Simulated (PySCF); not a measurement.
# BH8NSi2: core binding energies at several levels of theory, part 2 of 4

PySCF 2.14.0. Atoms count from 0. The steps go on from the part before.

## Step 5: X-ray photoelectron lines: PBE0, X2C

Job settings and geometry (Å):

```
{"job": {"kind": "xps", "xc": "PBE0"}, "charge": 0, "multiplicity": 1}
N      1.773238     0.687249     0.204920
Si     1.194763    -0.937245    -0.019059
B     -0.812185    -0.966652    -0.068026
Si    -1.875303     0.739491     0.004814
H      2.749831     0.849989     0.424057
H      1.426527     1.413059    -0.413679
H      1.712231    -1.755522     1.125747
H      1.670310    -1.642266    -1.269150
H     -1.380178    -2.035415    -0.072620
H     -1.969170     1.079919     1.465093
H     -3.266813     0.655477    -0.540087
H     -1.183945     1.883501    -0.673710
```

Level: delta-SCF UKS PBE0, pcX-2 on the ionised atom, pcseg-1 elsewhere, spin-free X2C.

Standard output:

```text
ground state, core basis on atom 0 (N), 135 functions
  cycle   1  E = -664.10823392  |g| = 3.97e-01
  cycle   2  E = -664.07437736  |g| = 5.66e-01
  cycle   3  E = -664.14305639  |g| = 3.31e-02
  cycle   4  E = -664.14334858  |g| = 9.03e-03
  cycle   5  E = -664.14337734  |g| = 2.59e-03
  cycle   6  E = -664.14337777  |g| = 4.62e-04
  E(ground) = -664.14329654 Eh
hole in N 1s of atom 0
  cycle   1  E = -648.60084331  |g| = 1.87e+00
  cycle   2  E = -648.30752507  |g| = 1.83e+00
  cycle   3  E = -649.27380602  |g| = 2.56e-01
  cycle   4  E = -649.29536562  |g| = 3.73e-02
  cycle   5  E = -649.29600245  |g| = 1.09e-02
  cycle   6  E = -649.29609375  |g| = 2.87e-03
  cycle   7  E = -649.29610116  |g| = 9.60e-04
  cycle   8  E = -649.29610165  |g| = 3.42e-04
  E(ion) = -649.29600901 Eh   <S^2> = 0.7603   hole on atom = 1.000   binding energy = 404.015 eV
ground state, core basis on atom 1 (Si), 146 functions
  cycle   1  E = -664.19893882  |g| = 2.09e-01
  cycle   2  E = -664.19899025  |g| = 3.15e-02
  cycle   3  E = -664.19896349  |g| = 2.86e-02
  cycle   4  E = -664.19911053  |g| = 6.66e-03
  cycle   5  E = -664.19911989  |g| = 4.50e-04
  E(ground) = -664.19912157 Eh
hole in Si 1s of atom 1
  cycle   1  E = -595.34935367  |g| = 4.38e+00
  cycle   2  E = -595.78210675  |g| = 1.88e+00
  cycle   3  E = -596.28322074  |g| = 5.24e-01
  cycle   4  E = -596.40595072  |g| = 2.12e-01
  cycle   5  E = -596.42576844  |g| = 7.73e-02
  cycle   6  E = -596.42861790  |g| = 6.45e-03
  cycle   7  E = -596.42864012  |g| = 1.21e-03
  cycle   8  E = -596.42864138  |g| = 3.02e-04
  E(ion) = -596.42856867 Eh   <S^2> = 0.7518   hole on atom = 1.000   binding energy = 1844.131 eV
hole in Si 2p of atom 1
  cycle   1  E = -659.96050746  |g| = 1.22e+00
  cycle   2  E = -659.99915663  |g| = 9.22e-01
  cycle   3  E = -660.27390755  |g| = 1.68e-01
  cycle   4  E = -660.28742926  |g| = 7.92e-02
  cycle   5  E = -660.28988606  |g| = 2.81e-02
  cycle   6  E = -660.29029352  |g| = 1.58e-03
  cycle   7  E = -660.29029562  |g| = 5.91e-04
  cycle   8  E = -660.29029629  |g| = 2.11e-04
  E(ion) = -660.29020776 Eh   <S^2> = 0.7526   hole on atom = 1.002   binding energy = 106.367 eV
  2p3/2 = 106.149 eV   2p1/2 = 106.766 eV
ground state, core basis on atom 2 (B), 135 functions
  cycle   1  E = -664.12218110  |g| = 4.51e-02
  cycle   2  E = -664.12219357  |g| = 1.05e-02
  cycle   3  E = -664.12219380  |g| = 1.12e-02
  cycle   4  E = -664.12222386  |g| = 1.58e-03
  cycle   5  E = -664.12222510  |g| = 1.57e-04
  E(ground) = -664.12212385 Eh
hole in B 1s of atom 2
  cycle   1  E = -656.49947054  |g| = 1.16e+00
  cycle   2  E = -654.45813028  |g| = 1.97e+00
  cycle   3  E = -656.69262054  |g| = 6.74e-01
  cycle   4  E = -656.90891930  |g| = 2.02e-01
  cycle   5  E = -656.92883927  |g| = 1.17e-01
  cycle   6  E = -656.93818782  |g| = 2.72e-02
  cycle   7  E = -656.93895142  |g| = 3.45e-02
  cycle   8  E = -656.93937218  |g| = 3.40e-02
  cycle   9  E = -656.93975447  |g| = 3.32e-02
  cycle  10  E = -656.94104952  |g| = 2.32e-02
  cycle  11  E = -656.94177079  |g| = 7.67e-03
  cycle  12  E = -656.94184790  |g| = 1.50e-03
  cycle  13  E = -656.94185073  |g| = 3.87e-04
  E(ion) = -656.94173328 Eh   <S^2> = 1.1864   hole on atom = 1.000   binding energy = 195.388 eV
ground state, core basis on atom 3 (Si), 146 functions
  cycle   1  E = -664.19356153  |g| = 2.07e-01
  cycle   2  E = -664.19361575  |g| = 2.11e-02
  cycle   3  E = -664.19363161  |g| = 1.30e-02
  cycle   4  E = -664.19365453  |g| = 2.62e-03
  cycle   5  E = -664.19365548  |g| = 4.11e-04
  E(ground) = -664.19356269 Eh
hole in Si 1s of atom 3
  cycle   1  E = -595.34972221  |g| = 4.38e+00
  cycle   2  E = -595.83779062  |g| = 1.84e+00
  cycle   3  E = -596.33093966  |g| = 4.30e-01
  cycle   4  E = -596.42120009  |g| = 1.24e-01
  cycle   5  E = -596.43142187  |g| = 1.65e-02
  cycle   6  E = -596.43151990  |g| = 9.86e-03
  cycle   7  E = -596.43156508  |g| = 1.87e-03
  cycle   8  E = -596.43156755  |g| = 3.85e-04
  E(ion) = -596.43152012 Eh   <S^2> = 0.7519   hole on atom = 1.000   binding energy = 1843.899 eV
hole in Si 2p of atom 3
  cycle   1  E = -659.95935411  |g| = 1.22e+00
  cycle   2  E = -660.03824120  |g| = 8.71e-01
  cycle   3  E = -660.28215408  |g| = 1.03e-01
  cycle   4  E = -660.28929106  |g| = 3.64e-02
  cycle   5  E = -660.29015762  |g| = 1.15e-02
  cycle   6  E = -660.29022303  |g| = 2.57e-03
  cycle   7  E = -660.29022652  |g| = 9.03e-04
  cycle   8  E = -660.29022723  |g| = 3.13e-04
  E(ion) = -660.29016295 Eh   <S^2> = 0.7529   hole on atom = 1.002   binding energy = 106.217 eV
  2p3/2 = 106.030 eV   2p1/2 = 106.646 eV
```

It took 32 s on 1 thread of Arm Neoverse V1, shared host; peak memory 0.53 GiB.

The holes in one table. −ε is the ground-state orbital energy:

```tsv
hole	stands for	environment	ΔSCF (eV; 2p as the shell's mean)	−ε (eV)	⟨S²⟩
N1s on N0	N0	nitrogen bonded to Si, 2 H	404.02	391.1	0.760
Si1s on Si1	Si1	silicon bonded to B, N, 2 H	1844.13	1806.4	0.752
Si2p on Si1	Si1	silicon bonded to B, N, 2 H	106.35	99.3	0.753
B1s on B2	B2	boron bonded to 2 Si, H	195.39 (doubtful)	185.3	1.186
Si1s on Si3	Si3	silicon bonded to B, 3 H	1843.90	1806.3	0.752
Si2p on Si3	Si3	silicon bonded to B, 3 H	106.24	99.2	0.753
```

Doubtful: the ion did not converge, its hole moved, or its ⟨S²⟩ is well above 0.75.

With the spin-orbit splitting: Si1 2p3/2 106.15, 2p1/2 106.77 eV; Si3 2p3/2 106.03, 2p1/2 106.65 eV. The table gives each 2p level as the mean over the whole 2p shell (two parts 2p3/2, one part 2p1/2), which differs a little from the single hole in the log.

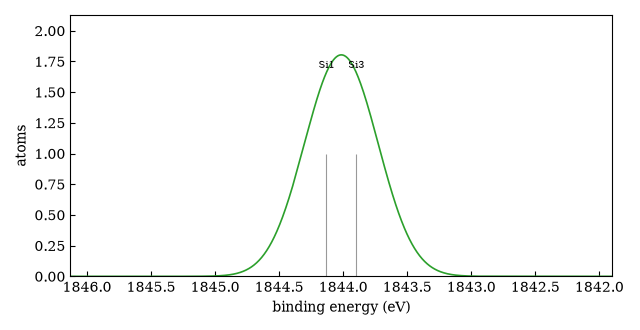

The Si1s photoelectron lines, weighted by the number of atoms. Lines are broadened to a width of 0.60 eV (Gaussian).

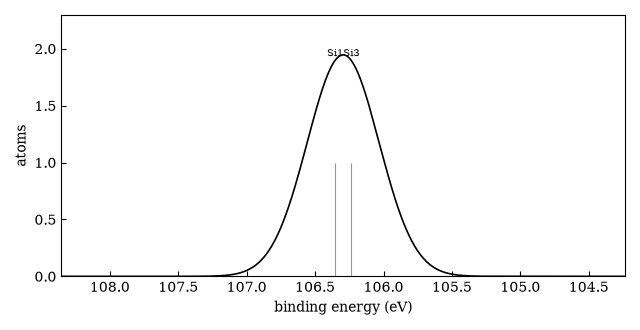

The Si2p photoelectron lines, weighted by the number of atoms. Lines are broadened to a width of 0.60 eV (Gaussian).

## Step 6: X-ray photoelectron lines: PBE, X2C

Settings changed since step 5:

```diff
@@ -1,2 +1,2 @@
-{"job": {"kind": "xps", "xc": "PBE0"}, "charge": 0, "multiplicity": 1}
+{"job": {"kind": "xps", "xc": "PBE"}, "charge": 0, "multiplicity": 1}
 N      1.773238     0.687249     0.204920
```

Level: delta-SCF UKS PBE, pcX-2 on the ionised atom, pcseg-1 elsewhere, spin-free X2C.

Standard output:

```text
ground state, core basis on atom 0 (N), 135 functions
  cycle   1  E = -664.01065365  |g| = 5.20e-01
  cycle   2  E = -663.59038099  |g| = 1.32e+00
  cycle   3  E = -664.05889949  |g| = 1.85e-01
  cycle   4  E = -664.07118462  |g| = 7.29e-02
  cycle   5  E = -664.07308652  |g| = 2.81e-02
  cycle   6  E = -664.07342947  |g| = 3.71e-03
  cycle   7  E = -664.07343480  |g| = 1.11e-03
  cycle   8  E = -664.07343401  |g| = 1.94e-04
  E(ground) = -664.07328514 Eh
hole in N 1s of atom 0
  cycle   1  E = -648.54110234  |g| = 1.88e+00
  cycle   2  E = -646.73329887  |g| = 2.55e+00
  cycle   3  E = -649.10146850  |g| = 4.63e-01
  cycle   4  E = -649.17313970  |g| = 2.77e-01
  cycle   5  E = -649.23160716  |g| = 9.44e-02
  cycle   6  E = -649.23798785  |g| = 1.54e-02
  cycle   7  E = -649.23815902  |g| = 6.31e-03
  cycle   8  E = -649.23819231  |g| = 9.00e-04
  cycle   9  E = -649.23819315  |g| = 3.17e-04
  E(ion) = -649.23803753 Eh   <S^2> = 0.7583   hole on atom = 1.000   binding energy = 403.688 eV
ground state, core basis on atom 1 (Si), 146 functions
  cycle   1  E = -664.12950662  |g| = 2.68e-01
  cycle   2  E = -664.12951467  |g| = 4.66e-02
  cycle   3  E = -664.12939517  |g| = 4.39e-02
  cycle   4  E = -664.12971092  |g| = 1.55e-02
  cycle   5  E = -664.12976521  |g| = 2.04e-03
  cycle   6  E = -664.12976747  |g| = 1.47e-04
  E(ground) = -664.12976809 Eh
hole in Si 1s of atom 1
  cycle   1  E = -595.31275411  |g| = 4.42e+00
  cycle   2  E = -594.90168558  |g| = 2.46e+00
  cycle   3  E = -595.71987499  |g| = 9.83e-01
  cycle   4  E = -596.29362031  |g| = 4.36e-01
  cycle   5  E = -596.36074506  |g| = 2.89e-01
  cycle   6  E = -596.40144188  |g| = 3.08e-02
  cycle   7  E = -596.40187559  |g| = 9.49e-03
  cycle   8  E = -596.40194423  |g| = 2.08e-03
  cycle   9  E = -596.40194881  |g| = 5.37e-04
  cycle  10  E = -596.40194831  |g| = 1.52e-04
  E(ion) = -596.40184787 Eh   <S^2> = 0.7514   hole on atom = 1.000   binding energy = 1842.971 eV
hole in Si 2p of atom 1
  cycle   1  E = -659.90066325  |g| = 1.23e+00
  cycle   2  E = -659.45542311  |g| = 1.35e+00
  cycle   3  E = -660.15382538  |g| = 3.34e-01
  cycle   4  E = -660.21825301  |g| = 1.82e-01
  cycle   5  E = -660.23056029  |g| = 9.35e-02
  cycle   6  E = -660.23521357  |g| = 1.10e-02
  cycle   7  E = -660.23529020  |g| = 3.87e-03
  cycle   8  E = -660.23530119  |g| = 1.23e-03
  cycle   9  E = -660.23530356  |g| = 2.29e-04
  E(ion) = -660.23524531 Eh   <S^2> = 0.7518   hole on atom = 1.002   binding energy = 105.975 eV
  2p3/2 = 105.783 eV   2p1/2 = 106.407 eV
ground state, core basis on atom 2 (B), 135 functions
  cycle   1  E = -664.05210650  |g| = 5.72e-02
  cycle   2  E = -664.05204139  |g| = 2.34e-02
  cycle   3  E = -664.05201241  |g| = 2.68e-02
  cycle   4  E = -664.05220544  |g| = 5.76e-03
  cycle   5  E = -664.05221656  |g| = 7.70e-04
  cycle   6  E = -664.05221735  |g| = 2.04e-04
  E(ground) = -664.05206444 Eh
hole in B 1s of atom 2
  cycle   1  E = -656.44065342  |g| = 1.16e+00
  cycle   2  E = -653.71016688  |g| = 2.27e+00
  cycle   3  E = -656.59975256  |g| = 7.37e-01
  cycle   4  E = -656.55835585  |g| = 7.05e-01
  cycle   5  E = -656.84416799  |g| = 2.68e-01
  cycle   6  E = -656.76066461  |g| = 3.91e-01
  cycle   7  E = -656.82947019  |g| = 2.71e-01
  cycle   8  E = -656.88413621  |g| = 1.27e-01
  cycle   9  E = -656.86100682  |g| = 2.11e-01
  cycle  10  E = -656.85070815  |g| = 2.39e-01
  cycle  11  E = -656.83369233  |g| = 2.75e-01
  cycle  12  E = -656.84343591  |g| = 2.55e-01
  cycle  13  E = -656.84900677  |g| = 2.43e-01
  cycle  14  E = -656.89732505  |g| = 3.14e-02
  cycle  15  E = -656.89624267  |g| = 5.28e-02
  cycle  16  E = -656.89824978  |g| = 2.10e-02
  cycle  17  E = -656.89850290  |g| = 1.15e-02
  cycle  18  E = -656.89860954  |g| = 3.56e-03
  cycle  19  E = -656.89861924  |g| = 9.79e-04
  cycle  20  E = -656.89862086  |g| = 6.16e-04
  cycle  21  E = -656.89862052  |g| = 3.08e-04
  E(ion) = -656.89844926 Eh   <S^2> = 1.2088   hole on atom = 1.000   binding energy = 194.660 eV
ground state, core basis on atom 3 (Si), 146 functions
  cycle   1  E = -664.12441656  |g| = 2.66e-01
  cycle   2  E = -664.12446154  |g| = 3.62e-02
  cycle   3  E = -664.12444466  |g| = 2.79e-02
  cycle   4  E = -664.12455606  |g| = 8.42e-03
  cycle   5  E = -664.12457250  |g| = 1.69e-03
  cycle   6  E = -664.12457271  |g| = 2.33e-04
  E(ground) = -664.12443500 Eh
hole in Si 1s of atom 3
  cycle   1  E = -595.31230791  |g| = 4.42e+00
  cycle   2  E = -593.67958320  |g| = 2.66e+00
  cycle   3  E = -587.40409078  |g| = 2.79e+00
  cycle   4  E = -596.31722541  |g| = 3.80e-01
  cycle   5  E = -596.36711357  |g| = 2.19e-01
  cycle   6  E = -596.40088356  |g| = 5.59e-02
  cycle   7  E = -596.40306295  |g| = 2.83e-02
  cycle   8  E = -596.40367222  |g| = 8.56e-03
  cycle   9  E = -596.40371009  |g| = 2.84e-03
  cycle  10  E = -596.40371255  |g| = 7.11e-04
  cycle  11  E = -596.40371340  |g| = 1.65e-04
  E(ion) = -596.40363981 Eh   <S^2> = 0.7515   hole on atom = 1.000   binding energy = 1842.777 eV
hole in Si 2p of atom 3
  cycle   1  E = -659.89823716  |g| = 1.23e+00
  cycle   2  E = -658.35767812  |g| = 1.64e+00
  cycle   3  E = -659.81458736  |g| = 8.69e-01
  cycle   4  E = -660.20552020  |g| = 1.59e-01
  cycle   5  E = -660.22134878  |g| = 1.32e-01
  cycle   6  E = -660.23092665  |g| = 4.79e-02
  cycle   7  E = -660.23261874  |g| = 1.27e-02
  cycle   8  E = -660.23274334  |g| = 2.84e-03
  cycle   9  E = -660.23274659  |g| = 7.19e-04
  cycle  10  E = -660.23274696  |g| = 1.17e-04
  E(ion) = -660.23264997 Eh   <S^2> = 0.7518   hole on atom = 1.002   binding energy = 105.901 eV
  2p3/2 = 105.716 eV   2p1/2 = 106.339 eV
```

Run time: 21 s. Hardware: 1 thread of Arm Neoverse V1, shared host; peak memory 0.53 GiB.

The holes in one table. −ε is the ground-state orbital energy:

```tsv
hole	stands for	environment	ΔSCF (eV; 2p as the shell's mean)	−ε (eV)	⟨S²⟩
N1s on N0	N0	nitrogen bonded to Si, 2 H	403.69	380.2	0.758
Si1s on Si1	Si1	silicon bonded to B, N, 2 H	1842.97	1783.3	0.751
Si2p on Si1	Si1	silicon bonded to B, N, 2 H	105.99	93.8	0.752
B1s on B2	B2	boron bonded to 2 Si, H	194.66 (doubtful)	177.8	1.209
Si1s on Si3	Si3	silicon bonded to B, 3 H	1842.78	1783.2	0.751
Si2p on Si3	Si3	silicon bonded to B, 3 H	105.92	93.8	0.752
```

Doubtful: the ion did not converge, its hole moved, or its ⟨S²⟩ is well above 0.75.

With the spin-orbit splitting: Si1 2p3/2 105.78, 2p1/2 106.41 eV; Si3 2p3/2 105.72, 2p1/2 106.34 eV. The table gives each 2p level as the mean over the whole 2p shell (two parts 2p3/2, one part 2p1/2), which differs a little from the single hole in the log.

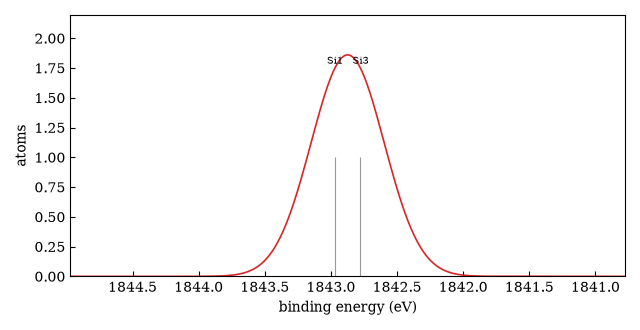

The Si1s photoelectron lines, weighted by the number of atoms. Lines are broadened to a width of 0.60 eV (Gaussian).

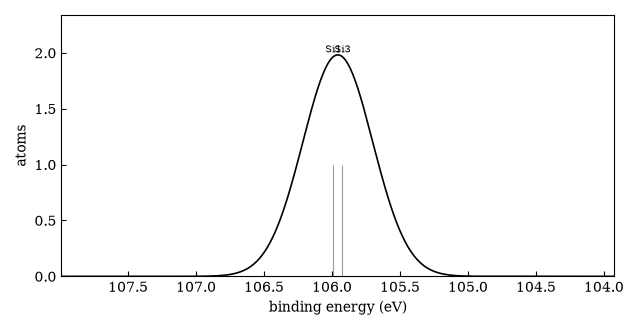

The Si2p photoelectron lines, weighted by the number of atoms. Lines are broadened to a width of 0.60 eV (Gaussian).

## Step 7: Core-electron binding energies: HF, X2C

Settings changed since step 6:

```diff
@@ -1,2 +1,2 @@
-{"job": {"kind": "xps", "xc": "PBE"}, "charge": 0, "multiplicity": 1}
+{"job": {"kind": "xps", "xc": "HF"}, "charge": 0, "multiplicity": 1}
 N      1.773238     0.687249     0.204920
```

Level: delta-SCF UKS HF, pcX-2 on the ionised atom, pcseg-1 elsewhere, spin-free X2C.

Standard output:

```text
ground state, core basis on atom 0 (N), 135 functions
  cycle   1  E = -662.67723070  |g| = 3.65e-01
  cycle   2  E = -662.73357141  |g| = 1.26e-01
  cycle   3  E = -662.73931972  |g| = 5.61e-02
  cycle   4  E = -662.74040852  |g| = 9.75e-03
  cycle   5  E = -662.74045973  |g| = 2.25e-03
  cycle   6  E = -662.74046427  |g| = 6.26e-04
  cycle   7  E = -662.74046464  |g| = 1.68e-04
  E(ground) = -662.74046464 Eh
hole in N 1s of atom 0
  cycle   1  E = -647.19425399  |g| = 1.84e+00
  cycle   2  E = -647.62444861  |g| = 9.92e-01
  cycle   3  E = -647.88167397  |g| = 1.03e-01
  cycle   4  E = -647.88532886  |g| = 2.04e-02
  cycle   5  E = -647.88584513  |g| = 1.02e-02
  cycle   6  E = -647.88602698  |g| = 2.96e-03
  cycle   7  E = -647.88604224  |g| = 8.06e-04
  cycle   8  E = -647.88604322  |g| = 2.64e-04
  E(ion) = -647.88604322 Eh   <S^2> = 0.7754   hole on atom = 1.000   binding energy = 404.209 eV
ground state, core basis on atom 1 (Si), 146 functions
  cycle   1  E = -662.79777388  |g| = 7.37e-02
  cycle   2  E = -662.79799118  |g| = 9.73e-03
  cycle   3  E = -662.79800623  |g| = 4.54e-03
  cycle   4  E = -662.79801083  |g| = 8.10e-04
  cycle   5  E = -662.79801116  |g| = 2.23e-04
  E(ground) = -662.79801116 Eh
hole in Si 1s of atom 1
  cycle   1  E = -593.86353560  |g| = 4.32e+00
  cycle   2  E = -594.80860194  |g| = 1.01e+00
  cycle   3  E = -594.91089053  |g| = 9.17e-02
  cycle   4  E = -594.91347674  |g| = 2.51e-02
  cycle   5  E = -594.91378433  |g| = 7.35e-03
  cycle   6  E = -594.91383287  |g| = 2.97e-03
  cycle   7  E = -594.91384856  |g| = 1.49e-03
  cycle   8  E = -594.91385489  |g| = 6.33e-04
  cycle   9  E = -594.91385621  |g| = 1.93e-04
  E(ion) = -594.91385621 Eh   <S^2> = 0.7546   hole on atom = 1.000   binding energy = 1847.222 eV
hole in Si 2p of atom 1
  cycle   1  E = -658.57576453  |g| = 1.21e+00
  cycle   2  E = -658.86319372  |g| = 4.01e-01
  cycle   3  E = -658.89513513  |g| = 3.43e-02
  cycle   4  E = -658.89583890  |g| = 1.54e-02
  cycle   5  E = -658.89603215  |g| = 7.11e-03
  cycle   6  E = -658.89611333  |g| = 3.78e-03
  cycle   7  E = -658.89615044  |g| = 1.68e-03
  cycle   8  E = -658.89615965  |g| = 5.04e-04
  cycle   9  E = -658.89616041  |g| = 1.54e-04
  E(ion) = -658.89616041 Eh   <S^2> = 0.7619   hole on atom = 1.002   binding energy = 106.175 eV
  2p3/2 = 105.969 eV   2p1/2 = 106.563 eV
ground state, core basis on atom 2 (B), 135 functions
  cycle   1  E = -662.71934626  |g| = 2.43e-02
  cycle   2  E = -662.71943661  |g| = 3.29e-03
  cycle   3  E = -662.71944121  |g| = 1.11e-03
  cycle   4  E = -662.71944164  |g| = 4.07e-04
  E(ground) = -662.71944164 Eh
hole in B 1s of atom 2
  cycle   1  E = -655.10254476  |g| = 1.14e+00
  cycle   2  E = -655.30439709  |g| = 6.03e-01
  cycle   3  E = -655.50485006  |g| = 1.57e-01
  cycle   4  E = -655.52127583  |g| = 3.51e-02
  cycle   5  E = -655.52359358  |g| = 1.94e-02
  cycle   6  E = -655.52449430  |g| = 7.57e-03
  cycle   7  E = -655.52469069  |g| = 2.90e-03
  cycle   8  E = -655.52471550  |g| = 1.48e-03
  cycle   9  E = -655.52472294  |g| = 5.72e-04
  cycle  10  E = -655.52472398  |g| = 2.54e-04
  E(ion) = -655.52472398 Eh   <S^2> = 0.7776   hole on atom = 1.000   binding energy = 195.778 eV
ground state, core basis on atom 3 (Si), 146 functions
  cycle   1  E = -662.79168373  |g| = 7.13e-02
  cycle   2  E = -662.79182707  |g| = 5.58e-03
  cycle   3  E = -662.79183320  |g| = 1.18e-03
  cycle   4  E = -662.79183380  |g| = 4.15e-04
  E(ground) = -662.79183380 Eh
hole in Si 1s of atom 3
  cycle   1  E = -593.86460923  |g| = 4.32e+00
  cycle   2  E = -594.82303303  |g| = 1.00e+00
  cycle   3  E = -594.91716713  |g| = 7.34e-02
  cycle   4  E = -594.91844511  |g| = 1.10e-02
  cycle   5  E = -594.91853912  |g| = 4.17e-03
  cycle   6  E = -594.91856790  |g| = 2.39e-03
  cycle   7  E = -594.91857951  |g| = 1.46e-03
  cycle   8  E = -594.91858619  |g| = 5.99e-04
  cycle   9  E = -594.91858745  |g| = 1.58e-04
  E(ion) = -594.91858745 Eh   <S^2> = 0.7552   hole on atom = 1.000   binding energy = 1846.925 eV
hole in Si 2p of atom 3
  cycle   1  E = -658.57457482  |g| = 1.20e+00
  cycle   2  E = -658.87060426  |g| = 3.86e-01
  cycle   3  E = -658.89544547  |g| = 2.55e-02
  cycle   4  E = -658.89595558  |g| = 9.63e-03
  cycle   5  E = -658.89610506  |g| = 5.50e-03
  cycle   6  E = -658.89617989  |g| = 3.06e-03
  cycle   7  E = -658.89620514  |g| = 1.49e-03
  cycle   8  E = -658.89621198  |g| = 4.68e-04
  E(ion) = -658.89621198 Eh   <S^2> = 0.7628   hole on atom = 1.002   binding energy = 106.005 eV
  2p3/2 = 105.800 eV   2p1/2 = 106.394 eV
```

It took 19 s on 1 thread of Arm Neoverse V1, shared host; peak memory 0.53 GiB.

The holes in one table. −ε is the ground-state orbital energy:

```tsv
hole	stands for	environment	ΔSCF (eV; 2p as the shell's mean)	−ε (eV)	⟨S²⟩
N1s on N0	N0	nitrogen bonded to Si, 2 H	404.21	423.0	0.775
Si1s on Si1	Si1	silicon bonded to B, N, 2 H	1847.22	1875.8	0.755
Si2p on Si1	Si1	silicon bonded to B, N, 2 H	106.17	114.9	0.762
B1s on B2	B2	boron bonded to 2 Si, H	195.78	207.3	0.778
Si1s on Si3	Si3	silicon bonded to B, 3 H	1846.93	1875.6	0.755
Si2p on Si3	Si3	silicon bonded to B, 3 H	106.00	114.7	0.763
```

With the spin-orbit splitting: Si1 2p3/2 105.97, 2p1/2 106.56 eV; Si3 2p3/2 105.80, 2p1/2 106.39 eV. The table gives each 2p level as the mean over the whole 2p shell (two parts 2p3/2, one part 2p1/2), which differs a little from the single hole in the log.

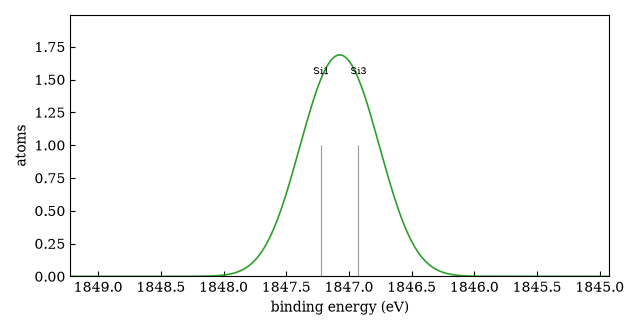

The Si1s photoelectron lines, weighted by the number of atoms. Lines are broadened to a width of 0.60 eV (Gaussian).

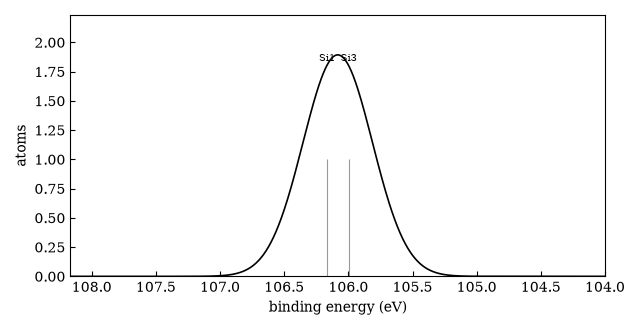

The Si2p photoelectron lines, weighted by the number of atoms. Lines are broadened to a width of 0.60 eV (Gaussian).

(Continued in part 3 of 4.)
